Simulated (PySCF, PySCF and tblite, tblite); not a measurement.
# 3-chloro-1,2,4-triazole (C₂H₂ClN₃): a path driven as a shift of bonds, and NMR exchange, part 2 of 2

PySCF and tblite. Atoms count from 0. Earlier steps stand in the parts before.

## Step 9: Shieldings, start: PBE0/pcSseg-1

Job settings and geometry (Å):

```
{"job": {"kind": "nmr", "xc": "PBE0", "basis": "pcSseg-1", "pop": false}, "charge": 0, "multiplicity": 1}
Cl    -3.665836    -0.453104     0.627250
C     -1.996913    -0.199894     0.338114
N     -1.048951    -0.045293     1.229245
C      0.062948     0.117299     0.454472
N     -0.152020     0.070965    -0.850030
N     -1.484067    -0.133989    -0.914491
H      1.058187     0.274152     0.868167
H     -1.965894    -0.217148    -1.802755
```

What it wrote:

```text
coarse grid: 8224 points
cycle   1  E = -701.2960463676  dE =  1.262e+00  |g| = 4.833e-01  |ddm| = 2.833e+00
cycle   2  E = -701.1836624788  dE =  1.124e-01  |g| = 8.851e-01  |ddm| = 1.017e+00
cycle   3  E = -701.3512536465  dE = -1.676e-01  |g| = 6.301e-02  |ddm| = 6.382e-01
cycle   4  E = -701.3517040413  dE = -4.504e-04  |g| = 4.195e-02  |ddm| = 7.521e-02
cycle   5  E = -701.3520717504  dE = -3.677e-04  |g| = 1.208e-02  |ddm| = 3.555e-02
cycle   6  E = -701.3520984028  dE = -2.665e-05  |g| = 5.309e-03  |ddm| = 1.234e-02
cycle   7  E = -701.3521046385  dE = -6.236e-06  |g| = 1.104e-03  |ddm| = 4.688e-03
final grid: 77888 points
cycle   8  E = -701.3813699376  dE = -2.696e-05  |g| = 6.304e-03  |ddm| = 2.194e-02
cycle   9  E = -701.3813652269  dE =  4.711e-06  |g| = 7.810e-03  |ddm| = 1.145e-02
cycle  10  E = -701.3813783724  dE = -1.315e-05  |g| = 9.942e-04  |ddm| = 6.444e-03
cycle  11  E = -701.3813785450  dE = -1.726e-07  |g| = 3.075e-04  |ddm| = 8.993e-04
cycle  12  E = -701.3813785633  dE = -1.829e-08  |g| = 1.044e-04  |ddm| = 2.798e-04
cycle  13  E = -701.3813785652  dE = -1.918e-09  |g| = 4.755e-05  |ddm| = 1.095e-04
cycle  14  E = -701.3813785657  dE = -5.080e-10  |g| = 1.358e-05  |ddm| = 4.516e-05
converged SCF energy = -701.3813785657

GIAO shielding tensors (ppm)
atom      isotropic    diamagn.    paramagn.     s11        s22        s33       span
  0 Cl     743.308    1143.337    -400.029    489.151    716.342   1024.431    535.280
  1 C       33.946     252.948    -219.003    -38.139     64.624     75.352    113.491
  2 N      -24.156     327.197    -351.353   -196.757    -90.370    214.659    411.416
  3 C       26.376     250.673    -224.297    -58.477     31.397    106.208    164.685
  4 N      -74.136     323.001    -397.136   -301.361    -79.618    158.571    459.932
  5 N       38.396     327.027    -288.631    -74.612     81.794    108.006    182.618
  6 H       23.395      29.871      -6.475     20.593     24.705     24.888      4.294
  7 H       21.929      31.171      -9.243     16.925     22.857     26.003      9.077
```

It took 6.5 s on 1 thread of Intel Xeon Platinum 8375C at 2.90GHz, shared host; peak memory 0.55 GiB.

Key values: HOMO -7.92 eV, LUMO -0.33 eV; dipole 2.20 D.

## Step 10: Shieldings, saddle of leg 1: PBE0/pcSseg-1

Job settings and geometry (Å):

```
{"job": {"kind": "nmr", "xc": "PBE0", "basis": "pcSseg-1", "pop": false}, "charge": 0, "multiplicity": 1}
Cl    -2.558273    -0.334478     0.925064
C     -0.946430    -0.171744     0.376426
N      0.090708     0.065301     1.180286
C      1.114932     0.184652     0.331299
N      0.799344    -0.071315    -0.948582
N     -0.629531    -0.320987    -0.919992
H      2.134461     0.427499     0.632719
H     -0.058537     0.565403    -1.579797
```

What it wrote:

```text
coarse grid: 8224 points
cycle   1  E = -701.2176968114  dE =  1.223e+00  |g| = 4.557e-01  |ddm| = 2.832e+00
cycle   2  E = -701.1762920762  dE =  4.140e-02  |g| = 6.502e-01  |ddm| = 7.902e-01
cycle   3  E = -701.2641157860  dE = -8.782e-02  |g| = 9.739e-02  |ddm| = 4.843e-01
cycle   4  E = -701.2656026392  dE = -1.487e-03  |g| = 5.323e-02  |ddm| = 1.120e-01
cycle   5  E = -701.2661879922  dE = -5.854e-04  |g| = 1.599e-02  |ddm| = 4.573e-02
cycle   6  E = -701.2662389866  dE = -5.099e-05  |g| = 3.030e-03  |ddm| = 1.219e-02
cycle   7  E = -701.2662409923  dE = -2.006e-06  |g| = 9.263e-04  |ddm| = 3.791e-03
final grid: 77888 points
cycle   8  E = -701.2967410324  dE = -2.948e-05  |g| = 4.418e-03  |ddm| = 2.015e-02
cycle   9  E = -701.2967403454  dE =  6.870e-07  |g| = 4.528e-03  |ddm| = 7.215e-03
cycle  10  E = -701.2967445042  dE = -4.159e-06  |g| = 1.074e-03  |ddm| = 3.979e-03
cycle  11  E = -701.2967447207  dE = -2.165e-07  |g| = 3.050e-04  |ddm| = 9.255e-04
cycle  12  E = -701.2967447375  dE = -1.683e-08  |g| = 1.269e-04  |ddm| = 2.683e-04
cycle  13  E = -701.2967447408  dE = -3.211e-09  |g| = 3.897e-05  |ddm| = 1.141e-04
cycle  14  E = -701.2967447411  dE = -3.332e-10  |g| = 1.197e-05  |ddm| = 3.864e-05
converged SCF energy = -701.2967447411

GIAO shielding tensors (ppm)
atom      isotropic    diamagn.    paramagn.     s11        s22        s33       span
  0 Cl     711.438    1144.669    -433.231    432.465    704.794    997.054    564.590
  1 C        8.654     252.954    -244.301    -72.377     37.501     60.837    133.214
  2 N      -72.154     327.283    -399.437   -264.478   -142.309    190.324    454.802
  3 C       13.287     251.655    -238.368    -75.589      8.763    106.687    182.276
  4 N      -40.001     324.399    -364.400   -199.847    -76.391    156.236    356.084
  5 N      -28.034     324.095    -352.129   -186.790    -66.593    169.283    356.073
  6 H       22.596      28.546      -5.950     20.080     22.731     24.977      4.897
  7 H       17.915      24.616      -6.701      5.584     22.152     26.009     20.425
```

Run time: 6.5 s. Hardware: 1 thread of Intel Xeon Platinum 8375C at 2.90GHz, shared host; peak memory 0.55 GiB.

In short: HOMO -8.36 eV, LUMO -1.00 eV; dipole 1.81 D.

## Step 11: Shieldings, end: PBE0/pcSseg-1

Job settings and geometry (Å):

```
{"job": {"kind": "nmr", "xc": "PBE0", "basis": "pcSseg-1", "pop": false}, "charge": 0, "multiplicity": 1}
Cl    -3.716772    -0.472732     1.192183
C     -2.180258    -0.233830     0.468100
N     -1.047896    -0.061864     1.195740
C     -0.125391     0.083596     0.264198
N     -0.697917    -0.000504    -0.958414
N     -2.026349    -0.205552    -0.845588
H      0.940047     0.247285     0.422081
H     -0.271403     0.068480    -1.876073
```

What it wrote:

```text
coarse grid: 8224 points
cycle   1  E = -701.3026265245  dE =  1.255e+00  |g| = 4.546e-01  |ddm| = 2.828e+00
cycle   2  E = -701.2486019607  dE =  5.402e-02  |g| = 7.047e-01  |ddm| = 8.635e-01
cycle   3  E = -701.3517536524  dE = -1.032e-01  |g| = 7.067e-02  |ddm| = 4.800e-01
cycle   4  E = -701.3521567094  dE = -4.031e-04  |g| = 5.253e-02  |ddm| = 8.202e-02
cycle   5  E = -701.3527591651  dE = -6.025e-04  |g| = 1.114e-02  |ddm| = 4.511e-02
cycle   6  E = -701.3527828573  dE = -2.369e-05  |g| = 4.781e-03  |ddm| = 1.156e-02
cycle   7  E = -701.3527876721  dE = -4.815e-06  |g| = 1.429e-03  |ddm| = 4.904e-03
final grid: 77888 points
cycle   8  E = -701.3821231050  dE = -2.769e-05  |g| = 5.671e-03  |ddm| = 2.229e-02
cycle   9  E = -701.3821205234  dE =  2.582e-06  |g| = 6.546e-03  |ddm| = 9.652e-03
cycle  10  E = -701.3821296296  dE = -9.106e-06  |g| = 1.113e-03  |ddm| = 5.373e-03
cycle  11  E = -701.3821298543  dE = -2.247e-07  |g| = 3.653e-04  |ddm| = 1.058e-03
cycle  12  E = -701.3821298815  dE = -2.715e-08  |g| = 1.132e-04  |ddm| = 3.555e-04
cycle  13  E = -701.3821298839  dE = -2.368e-09  |g| = 4.193e-05  |ddm| = 1.053e-04
cycle  14  E = -701.3821298842  dE = -3.737e-10  |g| = 1.646e-05  |ddm| = 4.389e-05
converged SCF energy = -701.3821298842

GIAO shielding tensors (ppm)
atom      isotropic    diamagn.    paramagn.     s11        s22        s33       span
  0 Cl     740.076    1143.109    -403.033    513.862    668.987   1037.379    523.517
  1 C       19.265     254.227    -234.962    -58.598     55.665     60.728    119.325
  2 N      -28.848     327.254    -356.102   -201.086    -92.988    207.530    408.616
  3 C       37.559     251.279    -213.721    -32.878     28.805    116.749    149.628
  4 N       37.484     324.560    -287.076    -78.003     67.396    123.060    201.063
  5 N      -58.554     322.611    -381.165   -275.354    -66.608    166.299    441.653
  6 H       23.358      30.169      -6.811     20.714     23.562     25.797      5.083
  7 H       21.668      31.958     -10.290     17.154     22.234     25.616      8.463
```

It took 7.5 s on 1 thread of Intel Xeon Platinum 8375C at 2.90GHz, shared host; peak memory 0.55 GiB.

Key values: HOMO -7.78 eV, LUMO -0.41 eV; dipole 4.31 D.

## Step 12: The path in numbers

Job settings and geometry (Å):

```
{"job": {"smiles": "Clc1ncn[nH]1", "charge": 0, "mult": 1, "motion": "shift", "what": "1,2-shift in an azole", "atoms": [7, 5, 4], "drives": [{"terms": [["d", [7, 5], 1], ["d", [7, 4], -1]], "neg": true, "n": 14}], "study": "path", "level": {"kind": "nmr", "xc": "PBE0", "basis": "pcSseg-1"}, "fields": [200, 700, 800], "first": 5, "seed": 654, "refine": {"xc": "B3LYP", "basis": "def2-SVP"}, "kind": "path"}, "charge": 0, "multiplicity": 1}
Cl    -3.634844    -0.448217     0.639080
C     -1.996544    -0.199926     0.333750
N     -1.042922    -0.044507     1.216512
C      0.060058     0.116863     0.453088
N     -0.167541     0.068616    -0.834790
N     -1.488564    -0.134767    -0.919321
H      1.032351     0.270293     0.871226
H     -1.954540    -0.215367    -1.809572
```

What it wrote:

```text
stationary points (kcal/mol above the start)
  n  kind          group   xTB      DFT    lowest mode
  0  minimum      Cs       0.00     0.00     244.5
  1  saddle       C1      45.33    53.17   -1700.8
  2  minimum      Cs       0.10    -0.41     253.3

GFN2-xTB energies: T/K, barrier G, reaction G (kcal/mol), k forward, k back (1/s)
 150.00    40.64     0.10   3.88e-47   5.52e-47
 200.00    40.57     0.11   3.85e-32   5.08e-32
 250.00    40.50     0.12   4.15e-23   5.23e-23
 298.15    40.41     0.12   2.96e-17   3.63e-17
 350.00    40.32     0.13   9.71e-13   1.17e-12
 400.00    40.23     0.13   1.75e-09   2.07e-09
 500.00    40.04     0.15   6.54e-05   7.57e-05

B3LYP-D3(BJ)/def2-SVP energies: T/K, barrier G, reaction G (kcal/mol), k forward, k back (1/s)
 150.00    49.52    -0.06   4.36e-60   3.62e-60
 200.00    49.46    -0.05   7.49e-42    6.6e-42
 250.00    49.38    -0.04   7.05e-31   6.44e-31
 298.15    49.30    -0.04   9.05e-24   8.47e-24
 350.00    49.21    -0.03   2.74e-18   2.61e-18
 400.00    49.12    -0.03   2.44e-14   2.35e-14
 500.00    48.93    -0.02   8.53e-09    8.4e-09

PBE0/pcSseg-1 + D3(BJ) energies: T/K, barrier G, reaction G (kcal/mol), k forward, k back (1/s)
 150.00    48.48    -0.41   1.46e-58   3.71e-59
 200.00    48.41    -0.40   1.04e-40   3.77e-41
 250.00    48.34    -0.40   5.79e-30    2.6e-30
 298.15    48.25    -0.39   5.29e-23   2.73e-23
 350.00    48.16    -0.39   1.23e-17   7.08e-18
 400.00    48.07    -0.38   9.08e-14   5.63e-14
 500.00    47.89    -0.37   2.44e-08   1.69e-08
```

Barriers by level (kcal/mol; entropies in cal/(mol K)). Zero-point and thermal terms come from xTB in every row. ΔG‡ leaves symmetry out; the rate counts equivalent paths (a factor of 2); effective ΔG‡, where given, is the barrier that would give that rate by Eyring's equation alone:

```
                 level    ΔE‡  with zero-point    ΔH‡  ΔS‡  ΔG‡ (298 K)  ΔE of reaction  k at 298 K (1/s)  effective ΔG‡
              GFN2-xTB  45.33            40.71  40.97  1.9        40.41            0.10             3e-17          40.00
 B3LYP-D3(BJ)/def2-SVP  54.22            49.60  49.85  1.9        49.30           -0.06             9e-24          48.89
PBE0/pcSseg-1 + D3(BJ)  53.17            48.55  48.81  1.9        48.25           -0.41           5.3e-23          47.84
```

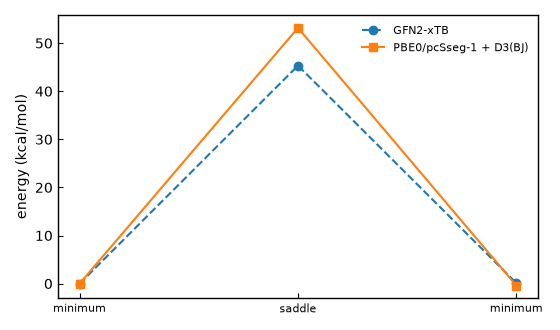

The xTB stationary points, at both levels.

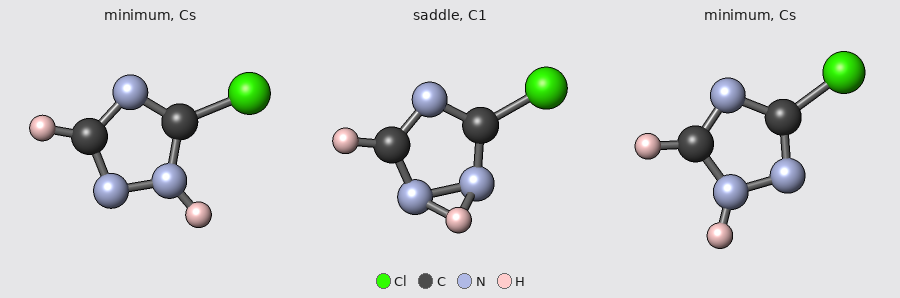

The stationary points in order.

Sites that the driver pairs across this motion, and where their lines would merge (no couplings; faster rotations or exchange between molecules can average them sooner):

```
nucleus      sites: shielding (ppm)  proton frequency (MHz)  spread (Hz)  coalescence (K)  lines at 298 K
    15N   N4: -74.1; N4 (end): 37.5                     800         9054        above 800               –
    15N   N5: 38.4; N5 (end): -58.6                     800         7864        above 800               –
    13C    C1: 33.9; C1 (end): 19.3                     800         2954        above 800               –
    13C    C3: 26.4; C3 (end): 37.6                     800         2250        above 800               –
    15N  N2: -24.2; N2 (end): -28.8                     800          381        above 800               –
     1H  H7: 21.93; H7 (end): 21.67                     800          208        above 800               –
     1H  H6: 23.39; H6 (end): 23.36                     800           30        above 800               –
```

Rows that set an atom against itself at the end compare its shielding in the two forms.

## Step 13: Results

The summary covers parts 1 to 2.

```
                        quantity                               value
barrier (PBE0/pcSseg-1 + D3(BJ))  ΔE‡ 53.2, ΔG‡(298 K) 48.2 kcal/mol
              barrier (GFN2-xTB)                   ΔE‡ 45.3 kcal/mol
                   rate at 298 K                         5.3e-23 s⁻¹
                 end of the path        -0.4 kcal/mol from the start
```

In words: DFT puts the top 53.2 kcal/mol above the start (xTB: 45.3); the rate from the DFT barrier is 5.3e-23 s⁻¹ at 298 K. An error of 1.4 kcal/mol changes that rate tenfold. The moving atom is hydrogen and the barrier is narrow, so tunnelling, which is left out, should speed the exchange.
